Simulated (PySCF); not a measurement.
## Electronic structure of C₃H₉NSi (SMILES CN[SiH]1CC1) in real space

```xyz
14

C    -2.2827    0.0643    0.3754
N    -1.1013   -0.5636   -0.1715
Si    0.2809    0.3383   -0.6454
C     1.6482    0.5016    0.6320
C     1.9092   -0.5673   -0.4465
H    -2.9301    0.4973   -0.3964
H    -2.8640   -0.6663    0.9409
H    -1.9758    0.8618    1.0484
H    -1.3417   -1.3713   -0.7283
H     0.1612    1.3750   -1.6634
H     2.3157    1.3513    0.6163
H     1.5150    0.1231    1.6356
H     1.9404   -1.5888   -0.0972
H     2.7246   -0.3559   -1.1221
```

Geometry: GFN2-xTB.

Theory: PySCF 2.14.0, PBE0/pcSseg-1, SCF density, gas phase, non-relativistic.

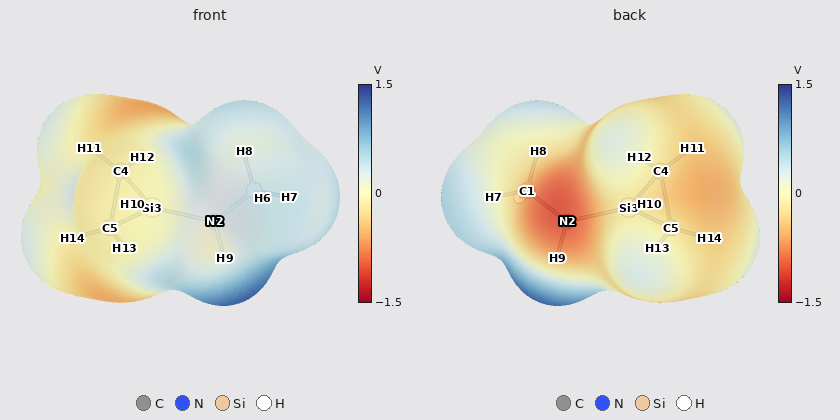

Figure 1. The molecular electrostatic potential painted on the density surface at 0.001 e/bohr³, seen from the front and from behind; the colour scale runs from red (negative) to blue (positive).

**Describe the electrostatic potential map.**

The most negative region (about −1.0 V) lies over N2, the most positive (about +1.2 V) over H9. N2 is a likely acceptor of a hydrogen bond.

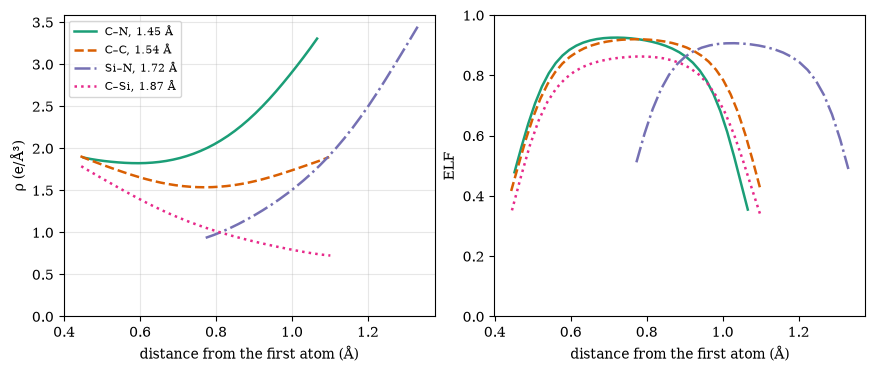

Figure 2. Electron density and ELF along straight lines between neighbouring atoms. The curves leave out the atomic cores.

**Compare the contacts.**

C–N (1.45 Å): ρ is about 1.9 e/Å³ halfway; the ELF peaks at about 0.95 between the atoms, as expected for a covalent bond.
C–C (1.54 Å): ρ is about 1.5 e/Å³ halfway; the ELF peaks at about 0.90 between the atoms; localised, covalent bonding.
Si–N (1.72 Å): ρ is about 1.1 e/Å³ halfway; the ELF peaks at about 0.90 between the atoms; a shared but strongly polarised pair.
C–Si (1.87 Å): the density is about 0.85 e/Å³ at the midpoint; the ELF peaks at about 0.85 between the atoms (localised, covalent bonding).

Timing: the PBE0/pcSseg-1 NMR shielding run behind this (14 atoms in its input) needed 54 s of wall time on one thread (processor not recorded).
